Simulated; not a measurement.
**Single-point calculation of EuPd3S4 (part 1 of 3)**

EuPd3S4 (16 atoms in the cell), computed with DFT PBE+U, scalar-relativistic, plane waves, PAW, Ueff = 6 eV on Eu f, spin-polarised.

Figures and captions count atoms from 1; the log counts them from 0 in places.

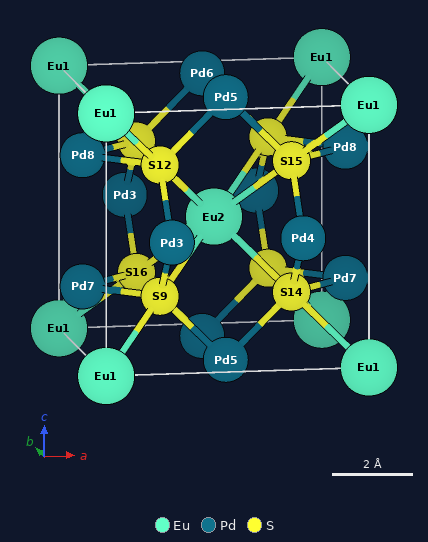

**Figure 1.** The structure as given in the input (ball-and-stick view of the cell of the calculation, seen slightly off an axis; atoms are numbered from 1 in the order of the input). Near neighbours in the crystal (not all of them lie inside the picture): Eu has 8 S at 2.92 to 2.93 Å; Pd has 4 S at 2.39 Å; S has 2 Eu at 2.92 to 2.93 Å and 3 Pd at 2.39 Å.

### Input
```yaml
crystal:
  lattice:
    - [6.7543321137, 0.0, 0.0]
    - [0.0, 6.7543321137, 0.0]
    - [0.0, 0.0, 6.7543321137]
  atoms:
    - { symbol: Eu, position: [0.0, 0.0, 0.0], spin: 7.0 }
    - { symbol: Eu, position: [0.5, 0.5, 0.5], spin: -7.0 }
    - { symbol: Pd, position: [0.2501233999, 0.0, 0.5], spin: -2.0 }
    - { symbol: Pd, position: [0.7498766001, 0.0, 0.5], spin: 2.0 }
    - { symbol: Pd, position: [0.5, 0.2501233999, 0.0], spin: 2.0 }
    - { symbol: Pd, position: [0.5, 0.7498766001, 0.0], spin: -2.0 }
    - { symbol: Pd, position: [0.0, 0.5, 0.2501233999], spin: 2.0 }
    - { symbol: Pd, position: [0.0, 0.5, 0.7498766001], spin: -2.0 }
    - { symbol: S, position: [0.2499605272, 0.2499605272, 0.2499605272] }
    - { symbol: S, position: [0.7500394728, 0.7500394728, 0.7500394728] }
    - { symbol: S, position: [0.7500394728, 0.7500394728, 0.2499605272] }
    - { symbol: S, position: [0.2499605272, 0.2499605272, 0.7500394728] }
    - { symbol: S, position: [0.2499605272, 0.7500394728, 0.7500394728] }
    - { symbol: S, position: [0.7500394728, 0.2499605272, 0.2499605272] }
    - { symbol: S, position: [0.7500394728, 0.2499605272, 0.7500394728] }
    - { symbol: S, position: [0.2499605272, 0.7500394728, 0.2499605272] }
basis:
  ecutwfc: 420
  ecutrho_ratio: 4
kpoints:
  mp_grid: { grid: [2, 2, 2] }
hamiltonian:
  xc: pbe
  hubbard: { sites: [{ species: Eu, l: f, u_eff: 6.0 }] }
scf:
  occupations: { method: gaussian, width: 0.05 }
output:
  forces: true
  stress: true
  eigenvalues: true
  populations: true
  hubbard: { sites: [{ species: Eu, l: f }] }
magnetization:
  spin_polarized: true
```

Run on 8 threads of Arm Neoverse V1, 24 GiB of memory available, shared host.

Run as:
```bash
dft run input.yaml --threads 8 --pin off --max-ram 22528MiB --backend cpu --events-out ev --progress --plain --runs-dir out
```

### Log
```
Eu: projections on atomic orbitals take those of the free atom [Kr 4d10] 4f7 5s2 5p6 5d0 6s2, of charge +0.00 (hamiltonian.pseudopotentials.projection_atoms); the dataset's partial waves leave at most 1.0e-3 of an orbital's norm unspanned inside its sphere
Pd: projections on atomic orbitals take those of the free atom [Ar 3d10] 4s2 4p6 4d10, of charge +0.00 (hamiltonian.pseudopotentials.projection_atoms); the dataset's partial waves leave at most 1.0e-5 of an orbital's norm unspanned inside its sphere
S: projections on atomic orbitals take those of the free atom [Ne] 3s2 3p4, of charge +0.00 (hamiltonian.pseudopotentials.projection_atoms); the dataset's partial waves leave at most 1.6e-7 of an orbital's norm unspanned inside its sphere
Engine: dft, aarch64-unknown-linux-gnu
Pseudopotentials: kind: paw
Pseudopotential: Eu, paw, valence charge 17, recommended cutoff 420 eV (normal), Eu.paw
Pseudopotential: Pd, paw, valence charge 18, recommended cutoff 420 eV (normal), Pd.paw
Pseudopotential: S, paw, valence charge 6, recommended cutoff 420 eV (normal), S.paw
Functional definition: PBE
  parameter kappa = 0.804
  parameter beta = 0.06672455060314922
  exchange = pbe_x(kappa = kappa, mu = beta*pi^2/3)
  correlation = pbe_c(beta = beta)
Crystal: 16 atoms, lattice volume = 308.139 Å³
Basis set: ecut = 420 eV, 6031 PW (Γ), exchange–correlation on 96×96×96 points (8 copies of the dense FFT grid, shifted against one another)
Bands: 130, of which v1, the nominal top of the filled ones, is band 95 counted from 1 (94 counted from 0)
Symmetry: 3 space group operations
Space group: R3 (ITA 146), of the structure as read, at distance tolerance 6.8e-5 Å
Magnetic group: BNS 146.10 (UNI 1240), of the structure as read, at distance tolerance 6.8e-5 Å
k-points: 4 of 8
Non-local potential: Eu, projectors of the file, l = 0: 3, l = 1: 2, l = 2: 2, l = 3: 3
Non-local potential: Pd, projectors of the file, l = 0: 2, l = 1: 2, l = 2: 2, l = 3: 1
Non-local potential: S, projectors of the file, l = 0: 2, l = 1: 2, l = 2: 2
PAW form: soft (Blöchl's): semilocal exchange-correlation on the pseudo side does not see the compensation charge
PAW one-centre angular grid: Eu, 590 points (default); XC on 64 Gauss nodes
PAW one-centre angular grid: Pd, 590 points (default); XC on 64 Gauss nodes
PAW one-centre angular grid: S, 110 points (default); XC on 64 Gauss nodes
Initial density: superposition of atomic densities (chi_scale 0.1, normalization cell)
Starting moments: Σ|m| = 12 μB on 6 of 16 sites
Starting magnetic order: compensated ferrimagnet; no operation exchanges its spin sublattices
Initial wavefunctions: pseudopotential atomic-orbital guess
Functional: x = pbe(κ = 0.804, μ = 0.2195149727645171), c = pbe(β = 0.06672455060314922)
SCF iter   1: F=—  HF=-66617.659399 eV  |F-HF|=—  |Δ(HF+E_count)|=         —  Δρ=1.07e-1 (↑1.07e-1 ↓1.07e-1)  dr2=1.71e2  dr2_m=8.89e0  M=0.003 μB ∫|m|=19.079 μB  β_m=0.30  ethr=3.10e-3  ⟨swp⟩=6.0  Hψ=4101  notcnv=0  defer=24
preconditioner: auto → Resta (q_TF=auto, 2.517 Å⁻¹)  ε∞=7.1  [insulator: Δε(μ)=0.141 eV  Ē_g=10.041 eV  σ=0.050 eV  W_gap=0.63  n_scr=80 (ndim 8)  ℏωp=24.8 eV  f_vac=0.001  D(μ)=12.21/eV (n_scr^D=92)  ε∞_Penn≈7.1]
spin=Collinear: Resta preconditioning applied to the charge; magnetization (m = ρ↑ − ρ↓) channel mixes plain (no charge-response kernel on spin).
SCF iter   2: F=—  HF=-66598.405256 eV  |F-HF|=—  |Δ(HF+E_count)|=    1.93e1  Δρ=6.06e-2 (↑6.06e-2 ↓6.05e-2)  dr2=1.17e1  dr2_m=7.77e0  M=0.010 μB ∫|m|=16.217 μB  β_m=0.36  ethr=3.10e-3  ⟨swp⟩=3.9  Hψ=2555  notcnv=0  defer=1
SCF iter   3: F=—  HF=-66597.939328 eV  |F-HF|=—  |Δ(HF+E_count)|=   4.66e-1  Δρ=3.67e-2 (↑3.66e-2 ↓3.67e-2)  dr2=1.63e0  dr2_m=3.22e0  M=0.000 μB ∫|m|=15.282 μB  β_m=0.57  ethr=3.10e-3  ⟨swp⟩=5.2  Hψ=2306  notcnv=0
SCF iter   4: F=—  HF=-66598.982392 eV  |F-HF|=—  |Δ(HF+E_count)|=    1.04e0  Δρ=1.59e-2 (↑1.59e-2 ↓1.53e-2)  dr2=1.20e0  dr2_m=4.17e-1  M=0.004 μB ∫|m|=14.616 μB  β_m=0.48  ethr=8.57e-4  ⟨swp⟩=5.2  Hψ=2445  notcnv=0
SCF iter   5: F=—  HF=-66598.680391 eV  |F-HF|=—  |Δ(HF+E_count)|=   3.02e-1  Δρ=5.31e-3 (↑5.31e-3 ↓5.15e-3)  dr2=2.05e-1  dr2_m=4.28e-2  M=-0.000 μB ∫|m|=14.376 μB  β_m=0.65  ethr=6.31e-4  ⟨swp⟩=6.8  Hψ=3512  notcnv=0  defer=2
SCF iter   6: F=—  HF=-66598.707515 eV  |F-HF|=—  |Δ(HF+E_count)|=   2.71e-2  Δρ=1.37e-3 (↑1.37e-3 ↓1.36e-3)  dr2=1.35e-2  dr2_m=1.94e-3  M=-0.000 μB ∫|m|=14.234 μB  β_m=0.75  ethr=1.08e-4  ⟨swp⟩=7.1  Hψ=2362  notcnv=0  defer=1
SCF iter   7: F=—  HF=-66598.740461 eV  |F-HF|=—  |Δ(HF+E_count)|=   3.29e-2  Δρ=2.08e-3 (↑2.08e-3 ↓2.03e-3)  dr2=2.33e-2  dr2_m=5.59e-3  M=0.000 μB ∫|m|=14.173 μB  β_m=0.75  ethr=7.09e-6  ⟨swp⟩=5.5  Hψ=2171  notcnv=0  defer=2
SCF iter   8: F=—  HF=-66598.758370 eV  |F-HF|=—  |Δ(HF+E_count)|=   1.79e-2  Δρ=1.33e-3 (↑1.33e-3 ↓1.29e-3)  dr2=1.13e-2  dr2_m=2.06e-3  M=0.000 μB ∫|m|=14.159 μB  β_m=0.69  ethr=7.09e-6  ⟨swp⟩=3.5  Hψ=1932  notcnv=0
SCF iter   9: F=—  HF=-66598.763466 eV  |F-HF|=—  |Δ(HF+E_count)|=   5.10e-3  Δρ=9.39e-4 (↑9.39e-4 ↓9.13e-4)  dr2=6.04e-3  dr2_m=1.04e-3  M=0.000 μB ∫|m|=14.154 μB  β_m=0.61  ethr=5.97e-6  ⟨swp⟩=2.5  Hψ=1907  notcnv=0
SCF iter  10: F=—  HF=-66598.771546 eV  |F-HF|=—  |Δ(HF+E_count)|=   8.08e-3  Δρ=8.30e-4 (↑8.30e-4 ↓8.15e-4)  dr2=5.03e-3  dr2_m=9.23e-4  M=0.000 μB ∫|m|=14.135 μB  β_m=0.62  ethr=3.18e-6  ⟨swp⟩=3.4  Hψ=1956  notcnv=0
SCF iter  11: F=—  HF=-66598.774675 eV  |F-HF|=—  |Δ(HF+E_count)|=   3.13e-3  Δρ=2.15e-4 (↑2.15e-4 ↓1.84e-4)  dr2=3.36e-4  dr2_m=5.93e-5  M=-0.000 μB ∫|m|=14.129 μB  β_m=0.77  ethr=2.65e-6  ⟨swp⟩=3.9  Hψ=1983  notcnv=0
SCF iter  12: F=—  HF=-66598.775183 eV  |F-HF|=—  |Δ(HF+E_count)|=   5.08e-4  Δρ=1.67e-4 (↑1.11e-4 ↓1.67e-4)  dr2=1.52e-4  dr2_m=2.87e-5  M=0.000 μB ∫|m|=14.127 μB  β_m=0.65  ethr=1.77e-7  ⟨swp⟩=2.0  Hψ=1774  notcnv=0
SCF iter  13: F=—  HF=-66597.319654 eV  |F-HF|=—  |Δ(HF+E_count)|=         —  Δρ=2.53e-2 (↑2.53e-2 ↓1.76e-2)  dr2=3.76e0  dr2_m=6.60e-1  M=-0.159 μB ∫|m|=13.175 μB  β_m=0.65  ethr=7.99e-8  ⟨swp⟩=2.1  Hψ=1747  notcnv=0
Mixer restart at iter 13: flushing history
SCF iter  14: F=—  HF=-66596.759728 eV  |F-HF|=—  |Δ(HF+E_count)|=   5.60e-1  Δρ=2.09e-2 (↑2.09e-2 ↓1.69e-2)  dr2=3.62e0  dr2_m=5.21e-1  M=-0.216 μB ∫|m|=12.466 μB  β_m=0.82  ethr=7.99e-8  ⟨swp⟩=8.6  Hψ=6025  notcnv=0
SCF iter  15: F=—  HF=-66597.024752 eV  |F-HF|=—  |Δ(HF+E_count)|=   2.65e-1  Δρ=6.14e-3 (↑3.95e-3 ↓6.14e-3)  dr2=5.21e-1  dr2_m=1.53e-2  M=-0.122 μB ∫|m|=12.429 μB  β_m=0.91  ethr=7.99e-8  ⟨swp⟩=6.1  Hψ=4597  notcnv=0
SCF iter  16: F=—  HF=-66596.735622 eV  |F-HF|=—  |Δ(HF+E_count)|=   2.89e-1  Δρ=1.27e-2 (↑1.27e-2 ↓1.11e-2)  dr2=1.32e0  dr2_m=2.02e-1  M=-0.051 μB ∫|m|=12.418 μB  β_m=0.94  ethr=7.99e-8  ⟨swp⟩=4.8  Hψ=4148  notcnv=0  recentre
SCF iter  17: F=—  HF=-66596.644506 eV  |F-HF|=—  |Δ(HF+E_count)|=   9.11e-2  Δρ=1.07e-2 (↑8.57e-3 ↓1.07e-2)  dr2=1.37e0  dr2_m=9.50e-2  M=-0.001 μB ∫|m|=12.491 μB  β_m=0.75  ethr=7.99e-8  ⟨swp⟩=6.2  Hψ=5066  notcnv=0
SCF iter  18: F=—  HF=-66596.603239 eV  |F-HF|=—  |Δ(HF+E_count)|=   4.13e-2  Δρ=2.73e-3 (↑2.57e-3 ↓2.73e-3)  dr2=7.04e-2  dr2_m=9.44e-3  M=-0.004 μB ∫|m|=12.424 μB  β_m=0.77  ethr=7.99e-8  ⟨swp⟩=7.5  Hψ=4696  notcnv=0
SCF iter  19: F=—  HF=-66596.876960 eV  |F-HF|=—  |Δ(HF+E_count)|=   2.74e-1  Δρ=2.29e-3 (↑2.29e-3 ↓9.09e-4)  dr2=2.47e-2  dr2_m=4.32e-3  M=0.047 μB ∫|m|=12.496 μB  β_m=0.71  ethr=7.99e-8  ⟨swp⟩=5.9  Hψ=3871  notcnv=0  defer=1
SCF iter  20: F=—  HF=-66596.903472 eV  |F-HF|=—  |Δ(HF+E_count)|=   2.65e-2  Δρ=2.52e-3 (↑2.52e-3 ↓1.30e-3)  dr2=4.74e-2  dr2_m=4.34e-3  M=-0.021 μB ∫|m|=12.429 μB  β_m=0.67  ethr=7.99e-8  ⟨swp⟩=3.2  Hψ=2538  notcnv=0
SCF iter  21: F=—  HF=-66596.986496 eV  |F-HF|=—  |Δ(HF+E_count)|=   8.30e-2  Δρ=4.33e-3 (↑4.33e-3 ↓1.43e-3)  dr2=6.32e-2  dr2_m=1.51e-2  M=0.071 μB ∫|m|=12.579 μB  β_m=0.84  ethr=7.99e-8  ⟨swp⟩=3.1  Hψ=2477  notcnv=0
SCF iter  22: F=—  HF=-66596.926510 eV  |F-HF|=—  |Δ(HF+E_count)|=   6.00e-2  Δρ=3.24e-4 (↑3.24e-4 ↓2.56e-4)  dr2=7.53e-4  dr2_m=1.01e-4  M=0.004 μB ∫|m|=12.504 μB  β_m=0.73  ethr=7.99e-8  ⟨swp⟩=3.1  Hψ=2406  notcnv=0
SCF iter  23: F=—  HF=-66597.781749 eV  |F-HF|=—  |Δ(HF+E_count)|=   8.55e-1  Δρ=1.42e-2 (↑1.04e-2 ↓1.42e-2)  dr2=1.10e0  dr2_m=2.17e-1  M=-0.043 μB ∫|m|=12.983 μB  β_m=0.45  ethr=7.99e-8  ⟨swp⟩=3.1  Hψ=2210  notcnv=0  recentre
SCF iter  24: F=—  HF=-66597.009033 eV  |F-HF|=—  |Δ(HF+E_count)|=   7.73e-1  Δρ=1.30e-3 (↑1.30e-3 ↓4.92e-4)  dr2=6.74e-3  dr2_m=1.27e-3  M=0.002 μB ∫|m|=12.483 μB  β_m=0.45  ethr=7.99e-8  ⟨swp⟩=3.0  Hψ=2456  notcnv=0
SCF iter  25: F=—  HF=-66597.003804 eV  |F-HF|=—  |Δ(HF+E_count)|=   5.23e-3  Δρ=7.81e-4 (↑7.51e-4 ↓7.81e-4)  dr2=4.51e-3  dr2_m=8.27e-4  M=-0.004 μB ∫|m|=12.515 μB  β_m=0.30  ethr=7.99e-8  ⟨swp⟩=2.0  Hψ=1624  notcnv=0
SCF iter  26: F=—  HF=-66597.260226 eV  |F-HF|=—  |Δ(HF+E_count)|=   2.56e-1  Δρ=1.04e-2 (↑1.04e-2 ↓5.43e-3)  dr2=4.96e-1  dr2_m=9.61e-2  M=0.125 μB ∫|m|=12.798 μB  β_m=0.16  ethr=7.99e-8  ⟨swp⟩=2.0  Hψ=1581  notcnv=0  recentre
SCF iter  27: F=—  HF=-66597.128967 eV  |F-HF|=—  |Δ(HF+E_count)|=   1.31e-1  Δρ=5.03e-3 (↑5.03e-3 ↓4.12e-3)  dr2=1.49e-1  dr2_m=2.94e-2  M=0.040 μB ∫|m|=12.676 μB  β_m=0.09  ethr=7.99e-8  ⟨swp⟩=2.0  Hψ=1474  notcnv=0
SCF iter  28: F=—  HF=-66597.047899 eV  |F-HF|=—  |Δ(HF+E_count)|=   8.11e-2  Δρ=5.25e-3 (↑2.17e-3 ↓5.25e-3)  dr2=1.12e-1  dr2_m=2.27e-2  M=-0.040 μB ∫|m|=12.639 μB  β_m=0.07  ethr=7.99e-8  ⟨swp⟩=2.0  Hψ=1486  notcnv=0
SCF iter  29: F=—  HF=-66597.117371 eV  |F-HF|=—  |Δ(HF+E_count)|=   6.95e-2  Δρ=7.35e-3 (↑4.26e-3 ↓7.35e-3)  dr2=2.50e-1  dr2_m=5.05e-2  M=-0.035 μB ∫|m|=12.714 μB  β_m=0.04  ethr=7.99e-8  ⟨swp⟩=2.0  Hψ=1096  notcnv=0
SCF iter  30: F=—  HF=-66597.103727 eV  |F-HF|=—  |Δ(HF+E_count)|=   1.36e-2  Δρ=5.59e-3 (↑5.47e-3 ↓5.59e-3)  dr2=2.08e-1  dr2_m=4.29e-2  M=0.024 μB ∫|m|=12.705 μB  β_m=0.03  ethr=7.99e-8  ⟨swp⟩=2.0  Hψ=1136  notcnv=0
SCF iter  31: F=—  HF=-66597.085854 eV  |F-HF|=—  |Δ(HF+E_count)|=   1.79e-2  Δρ=5.15e-3 (↑4.74e-3 ↓5.15e-3)  dr2=1.66e-1  dr2_m=3.43e-2  M=0.019 μB ∫|m|=12.687 μB  β_m=0.02  ethr=7.99e-8  ⟨swp⟩=2.0  Hψ=1474  notcnv=0
SCF iter  32: F=—  HF=-66597.103328 eV  |F-HF|=—  |Δ(HF+E_count)|=   1.75e-2  Δρ=5.87e-3 (↑5.10e-3 ↓5.87e-3)  dr2=2.07e-1  dr2_m=4.23e-2  M=0.013 μB ∫|m|=12.705 μB  β_m=0.03  ethr=7.99e-8  ⟨swp⟩=1.5  Hψ=1047  notcnv=0
SCF iter  33: F=—  HF=-66597.071848 eV  |F-HF|=—  |Δ(HF+E_count)|=   3.15e-2  Δρ=5.11e-3 (↑3.90e-3 ↓5.11e-3)  dr2=1.40e-1  dr2_m=2.89e-2  M=0.004 μB ∫|m|=12.672 μB  β_m=0.03  ethr=7.99e-8  ⟨swp⟩=2.0  Hψ=1196  notcnv=0
SCF iter  34: F=—  HF=-66597.092275 eV  |F-HF|=—  |Δ(HF+E_count)|=   2.04e-2  Δρ=5.94e-3 (↑4.40e-3 ↓5.94e-3)  dr2=1.87e-1  dr2_m=3.81e-2  M=-0.002 μB ∫|m|=12.695 μB  β_m=0.00  ethr=7.99e-8  ⟨swp⟩=2.0  Hψ=1095  notcnv=0
SCF iter  35: F=—  HF=-66597.059868 eV  |F-HF|=—  |Δ(HF+E_count)|=   3.24e-2  Δρ=4.56e-3 (↑4.56e-3 ↓3.44e-3)  dr2=1.09e-1  dr2_m=2.28e-2  M=0.045 μB ∫|m|=12.655 μB  β_m=0.00  ethr=7.99e-8  ⟨swp⟩=2.0  Hψ=1530  notcnv=0
SCF iter  36: F=—  HF=-66597.065097 eV  |F-HF|=—  |Δ(HF+E_count)|=   5.23e-3  Δρ=4.61e-3 (↑3.08e-3 ↓4.61e-3)  dr2=1.03e-1  dr2_m=2.17e-2  M=-0.007 μB ∫|m|=12.652 μB  β_m=0.00  ethr=7.99e-8  ⟨swp⟩=2.0  Hψ=1747  notcnv=0
SCF iter  37: F=—  HF=-66597.938614 eV  |F-HF|=—  |Δ(HF+E_count)|=   8.74e-1  Δρ=1.86e-2 (↑9.82e-3 ↓1.86e-2)  dr2=1.62e0  dr2_m=3.10e-1  M=-0.140 μB ∫|m|=13.042 μB  β_m=0.00  ethr=7.99e-8  ⟨swp⟩=2.0  Hψ=1789  notcnv=0  recentre
Initial density: handed on by an earlier stage of this run
Starting moments: Σ|m| = 12 μB on 6 of 16 sites; this step starts from the density that it was given
iter 1 solved again at ethr=2.63e-7 eV; its pass at ethr=5.26e-7 eV (dr2=4.99e-4 eV) is discarded
```

Timing: the PBE+U single point behind this (16 atoms in its input) needed 74 s of wall time on 8 threads of Arm Neoverse V1. The machine was shared, so the time is rough. The program was a development build.
